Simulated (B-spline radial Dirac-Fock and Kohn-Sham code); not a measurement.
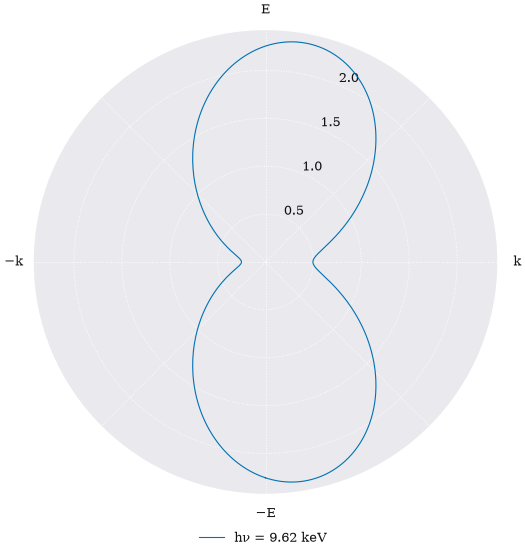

Angular distribution of photoelectrons from M5 (3d5/2) in the plane of the polarisation E (up) and the photon direction k (right), relative to an isotropic one. Species: einsteinium in charge state +4 (Es⁴⁺). Method: a Dirac–Hartree–Slater potential; 1 + βP₂(cos θ) + (δ + γ cos²θ) sin θ cos φ with E1 and E1–E2 terms (computed with a B-spline radial code). Open shells are averaged over j.

Question: What are β, γ and δ at 9.62 keV?

Answer: β = 1.254, γ = 0.621, δ = 0.122.

Question: Is the pattern at 9.62 keV symmetric between forward and backward?

Answer: No: 45° forward of E it is 1.6 times the value 45° backward, from the non-dipole terms.
